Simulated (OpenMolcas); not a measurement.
# [NH2]− (SMILES [NH2-]): a chain of runs

We compute a series of 9 runs (HF/6-31G, CASSCF(8,6)/6-31G, CASPT2(8,6)/6-31G, CASPT2[IPEA 0](8,6)/6-31G, SC-NEVPT2(8,6)/6-31G, PC-NEVPT2(8,6)/6-31G, MC-PDFT[tPBE](8,6)/6-31G, MRCI(8,6)/6-31G, and more) of [NH2]−. 

Program for the calculation: OpenMolcas 26.06.

### 1 Starting point

[NH2]− has 3 atoms, charge -1, and is taken as a singlet. SMILES: `[NH2-]`. The N1–H3 distance was set to 2.055 Å, away from the relaxed value. At this shape a bond of the SMILES string is far longer than usual.

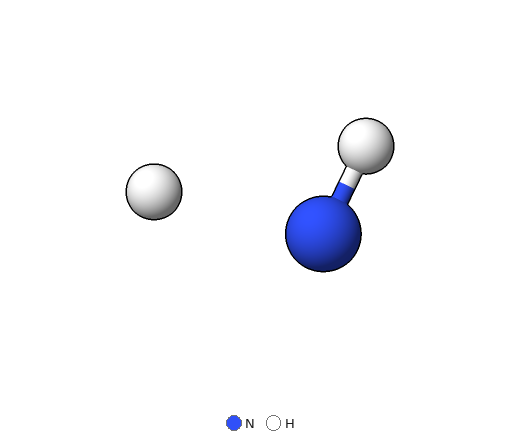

Viewed from a chosen angle; nitrogen blue, hydrogen white.

### 2 The energy at HF/6-31G (run 1)

Contents of step1.input:

```
>>> EXPORT MOLCAS_PRINT=2

&GATEWAY
 BasLib=$CurrDir
 Coord
 3
 angstrom
 N        1.152089       0.192195       0.662094
 H        0.935389       1.196395       0.649394
 H       -0.467700      -0.598200      -0.324700
 Basis=6-31G
 Group=NoSym

&SEWARD

&SCF
 Charge=-1
 PrOrbitals=1 1
```

The basis set 6-31G is read from a file made from the Basis Set Exchange's data (not shown).

Command:

```
$ export MOLCAS_MEM=1860
$ pymolcas step1.input > step1.log
```

Output:

```text
--- Start Module: gateway ---
[...]
--- Stop Module: gateway /rc=_RC_ALL_IS_WELL_ ---
--- Start Module: seward ---
[...]
      Basis functions           13
--- Stop Module: seward /rc=_RC_ALL_IS_WELL_ ---
--- Start Module: scf ---
[...]
       Convergence after  15 Iterations
[...]
::    Total SCF energy                                -55.3369801620
[...]
      Total spin, S                                     0.0000000000
[...]
      Total electronic charge=   10.000000
      Total            charge=   -1.000000
[...]
      Dipole Moment (debye):
      Origin of the operator (angstrom)=    1.0365    0.2056    0.5992
                   X=  2.8820E+00               Y=  3.2811E+00               Z=  1.9573E+00           Total=  4.7856E+00
      Center of Charge (angstrom)
[...]
--- Stop Module: scf /rc=_RC_ALL_IS_WELL_ ---
[...]
```

It took 1.9 s on 1 thread of Intel Xeon Platinum 8488C (Sapphire Rapids), shared host; peak memory 0.37 GiB.

### 3 The energy at CASSCF(8,6)/6-31G (run 2)

Contents of step2.inp:

```
&GATEWAY
  BasLib
  $CurrDir
  Coord
  3
  angstrom
  N        1.152089       0.192195       0.662094
  H        0.935389       1.196395       0.649394
  H       -0.467700      -0.598200      -0.324700
  Basis
  6-31G
  Group
  NoSym

&SEWARD

&RASSCF
  FileOrb
  $CurrDir/step1.ScfOrb
  Spin
  1
  Nactel
  8 0 0
  Inactive
  1
  Ras2
  6
  OrbListing
  Nothing
  OrbAppear
  Compact
```

The basis set 6-31G is read from a file made from the Basis Set Exchange's data (not shown).

Command:

```
$ export MOLCAS_MEM=1860
$ pymolcas step2.inp > step2.log
```

Output:

```text
--- Start Module: gateway ---
[...]
--- Stop Module: gateway /rc=_RC_ALL_IS_WELL_ ---
--- Start Module: seward ---
[...]
      Basis functions           13
--- Stop Module: seward /rc=_RC_ALL_IS_WELL_ ---
--- Start Module: rasscf ---
[...]
      Number of active orbitals                  6
[...]
      Spin quantum number                      0.0
[...]
      Active orbitals                            6
[...]
      Number of CSFs                           105
[...]
      Number of root(s) required                 1
[...]
      Convergence after 12 iterations
[...]
      printout of CI-coefficients larger than  0.05 for root  1
      energy=     -55.413740
      conf/sym  111111     Coeff  Weight
             1  222200  -0.93656 0.87714
             3  222020   0.32148 0.10335
            52  202202   0.10368 0.01075
      Natural orbitals and occupation numbers for root  1
      sym 1:   1.995374   1.972053   1.997036   1.786338   0.219721   0.029478
      ************************************************************************************************************************
      *                                                    Final results                                                     *
[...]
::    RASSCF root number  1 Total energy:    -55.41374012
[...]
      Total electronic charge=   10.000000
      Total            charge=   -1.000000
[...]
      Dipole Moment (debye):
      Origin of the operator (angstrom)=    1.0365    0.2056    0.5992
                   X=  9.0012E-01               Y=  1.9230E+00               Z=  7.0786E-01           Total=  2.2381E+00
      Center of Charge (angstrom)
[...]
--- Stop Module: rasscf /rc=_RC_ALL_IS_WELL_ ---
[...]
```

Run time: 2.4 s. Hardware: 1 thread of Intel Xeon Platinum 8488C (Sapphire Rapids), shared host; peak memory 0.37 GiB.

Runs 3 to 8 aren't shown in full; the table further down has their settings and results.

### 4 A single-point energy at MRACPF(8,6)/6-31G (run 9)

Contents of step9.inp:

```
* H2N MR-ACPF

&GATEWAY
  BasLib=$CurrDir
  Coord
  3
  angstrom
  N        1.152089       0.192195       0.662094
  H        0.935389       1.196395       0.649394
  H       -0.467700      -0.598200      -0.324700
  Basis=6-31G
  Group=NoSym

&SEWARD

&RASSCF
  FileOrb=$CurrDir/step2.RasOrb
  Spin=1
  Nactel=8 0 0
  Inactive=1
  Ras2=6
  OrbListing=Nothing
  OrbAppear=Compact

&MOTRA
  LumOrb
  Frozen=1

&GUGA
  Electrons=8
  Spin=1
  Inactive=0
  Active=6
  CIAll=1

&MRCI
  ACPF
```

The basis set 6-31G is read from a file made from the Basis Set Exchange's data (not shown).

Command:

```
$ export MOLCAS_MEM=1860
$ pymolcas step9.inp > step9.log
```

Output:

```text
--- Start Module: gateway ---
[...]
--- Stop Module: gateway /rc=_RC_ALL_IS_WELL_ ---
[...]
      Basis functions           13
[...]
      Number of active orbitals                  6
[...]
      Spin quantum number                      0.0
[...]
      Active orbitals                            6
[...]
      Number of CSFs                           105
[...]
      Number of root(s) required                 1
[...]
      Convergence after  4 iterations
[...]
      printout of CI-coefficients larger than  0.05 for root  1
      energy=     -55.413740
      conf/sym  111111     Coeff  Weight
             1  222200  -0.93656 0.87714
             3  222020   0.32148 0.10335
            52  202202   0.10368 0.01075
      Natural orbitals and occupation numbers for root  1
      sym 1:   1.995374   1.972053   1.997036   1.786337   0.219722   0.029478
      ************************************************************************************************************************
      *                                                    Final results                                                     *
[...]
::    RASSCF root number  1 Total energy:    -55.41374012
[...]
      Dipole Moment (debye):
      Origin of the operator (angstrom)=    1.0365    0.2056    0.5992
                   X=  9.0011E-01               Y=  1.9230E+00               Z=  7.0786E-01           Total=  2.2381E+00
      Center of Charge (angstrom)
[...]
--- Start Module: guga ---
[...]
--- Start Module: mrci ---
[...]
       USE THE DEFAULT ACPF G-VALUE GFAC=  0.25000000000000000
[...]
    MR ACPF CALCULATION.
[...]
            REFERENCE CI ENERGY:   -55.41374012
[...]
        ACPF CORRELATION ENERGY:    -0.07468027
                    ACPF ENERGY:   -55.48842039
[...]
      Total electronic charge=   10.000000
      Total            charge=   -1.000000
[...]
  ACPF State   1     Total energy:    -55.48842039
[...]
```

Wall time 2.3 s (1 thread of Intel Xeon Platinum 8488C (Sapphire Rapids), shared host); peak memory 0.37 GiB.

### 5 All runs side by side

| run | level | active rule | inactive | energy (Eh) | wall time |
| --- | --- | --- | --- | --- | --- |
| 1 | HF/6-31G | – | – | -55.336980 | 1.9 s |
| 2 | CASSCF(8,6)/6-31G | full valence | 1 | -55.413740 | 2.4 s |
| 3 | CASPT2(8,6)/6-31G | full valence | 1 | -55.479850 | 1.9 s |
| 4 | CASPT2[IPEA 0](8,6)/6-31G | full valence | 1 | -55.480799 | 1.8 s |
| 5 | SC-NEVPT2(8,6)/6-31G | full valence | 1 | -55.474154 | 1.9 s |
| 6 | PC-NEVPT2(8,6)/6-31G | full valence | 1 | -55.475754 | 2 s |
| 7 | MC-PDFT[tPBE](8,6)/6-31G | full valence | 1 | -55.641051 | 2.1 s |
| 8 | MRCI(8,6)/6-31G | full valence | 1 | -55.486733 | 2.2 s |
| 9 | MRACPF(8,6)/6-31G | full valence | 1 | -55.488420 | 2.3 s |

### 6 Summary of results

| quantity | value |
| --- | --- |
| run 9, MRACPF(8,6)/6-31G: total energy | -55.48842 Eh |

Below the HF energy at the same shape and in the same basis (6-31G): CASSCF(8,6) -76.8 mEh; CASPT2(8,6) -142.9 mEh; CASPT2[IPEA 0](8,6) -143.8 mEh; SC-NEVPT2(8,6) -137.2 mEh; PC-NEVPT2(8,6) -138.8 mEh; MRCI(8,6) -149.8 mEh. Active-space methods hold only the correlation inside their space unless a perturbation or CI step follows. All runs together took 19 s, the longest 2.4 s.
